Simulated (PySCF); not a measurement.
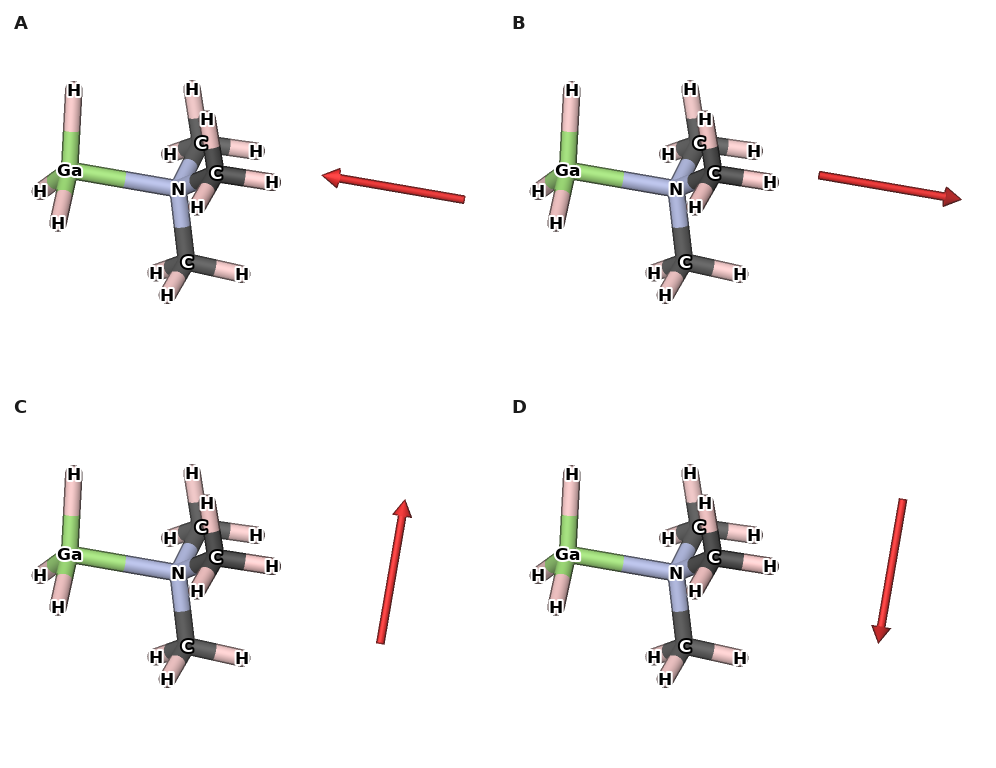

The same molecule four times, each with an arrow. The computed structure is the end point of a PBE0-D3(BJ)/def2-SVP optimisation. No frequency run is at hand to confirm it as a minimum. Level of theory: PBE/pcJ-1 (pcSseg-1 on Ga), gas phase (PySCF 2.14.0).

Which arrow points along the dipole moment, from the negative to the positive end?

B. The dipole moment is 4.77 D.

The PBE/pcJ-1 Ga:pcSseg-1 indirect spin-spin coupling run behind this (17 atoms in its input) took 2.2 min on one thread of Intel Xeon at 2.5 GHz, with a peak memory of 1.4 GiB. The host was shared, so the time is rough.
